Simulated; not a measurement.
# C2H2AlO (doublet): what the fields show

Input file:

```
crystal:
  periodic: [false, false, false]
  atoms:
    - symbol: C
      position_ang: [-2.362768, 0.683083, 1.884195]
    - symbol: C
      position_ang: [-1.787609, 1.547453, 1.009728]
    - symbol: Al
      position_ang: [-1.227471, -0.554429, 0.923526]
    - symbol: O
      position_ang: [-0.891158, 1.055528, 0.125139]
    - symbol: H
      position_ang: [-3.096251, 0.915237, 2.652208]
    - symbol: H
      position_ang: [-1.975978, 2.633183, 0.940033]
basis:
  gaussian: {orbitals: def2-TZVPD}
total_charge: 0
magnetization: {spin_polarized: true, initial_magnetization: 1}
hamiltonian: {xc: {name: PBE0}}
output: {forces: true, orbitals: {seedname: orbitals}}
```

Launched as:

```sh
dft run input.yaml --threads 1 --pin off --max-ram 2610MiB --events-out events.jsonl --progress --plain --runs-dir runs
```

Geometry: PBE0-D3(BJ)/def2-SVP.

These are results of an electronic-structure code, isolated molecule in a Gaussian basis; Kohn-Sham density functional theory, functional PBE0, not measurements.

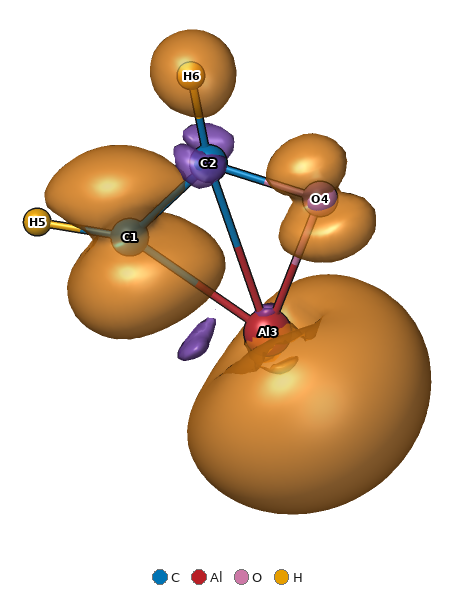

Figure 1. Isosurfaces of the spin density (α minus β) at +0.015 (orange) and −0.015 e/Å³ (purple), seen at a tilt.

### Where is the unpaired spin?

The unpaired spin (1 electron) lies mostly on Al3 (about 0.7) and C1 (about 0.2), in electrons by Hirshfeld's partition.

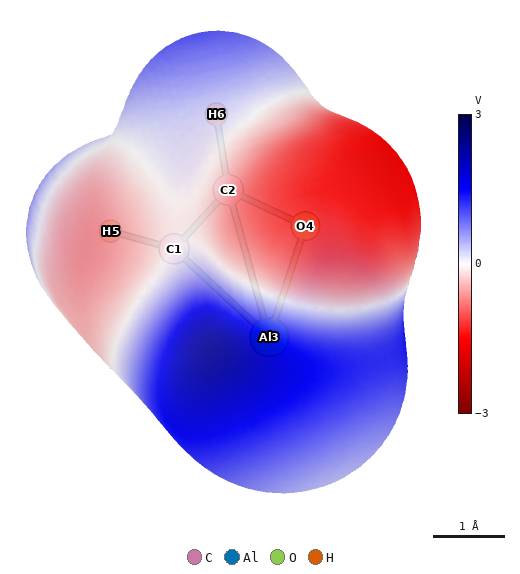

Figure 2. The molecular electrostatic potential painted on the density surface at 0.002 e/bohr³, seen at a tilt; red is negative and blue positive.

### Where is the surface potential most negative and most positive?

The most negative region (about −1.6 V) lies over O4, the most positive (about +2.3 V) over Al3. O4 is a likely acceptor of a hydrogen bond.

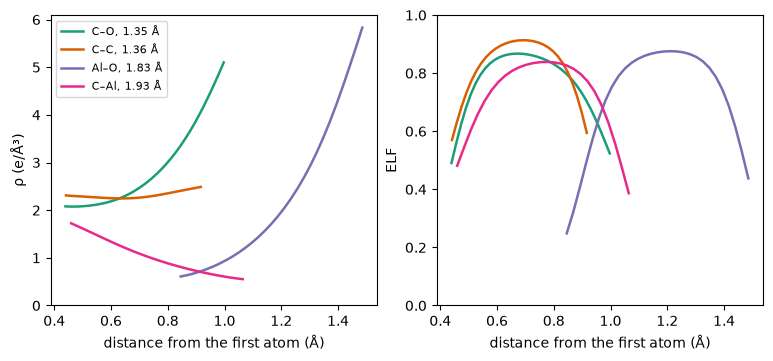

Figure 3. Total electron density and electron localisation function along straight lines between neighbouring atoms. The curves leave out the atomic cores.

### Compare the contacts.

C–O (1.35 Å): ρ is about 2.4 e/Å³ halfway, with its minimum of 2.1 e/Å³ about 0.5 Å from C; the ELF peaks at about 0.85 between the atoms: a polar covalent bond.
C–C (1.36 Å): ρ at the midpoint is about 2.3 e/Å³; the ELF peaks at about 0.90 between the atoms, as expected for localised, covalent bonding.
Al–O (1.83 Å): ρ at the midpoint is about 0.71 e/Å³; the ELF peaks at about 0.90 in the valence shell of O, 0.6 Å from its nucleus, and is about 0.50 at the midpoint.
C–Al (1.93 Å): ρ is about 0.64 e/Å³ halfway; the ELF peaks at about 0.85 in the valence shell of C, 0.8 Å from its nucleus, and is about 0.70 at the midpoint.

Cost: the run behind this (6 atoms in its input) took 23 s on one thread of Intel Xeon at 2.5 GHz (Skylake/Cascade Lake). The host was shared with other jobs. The program was a development build.
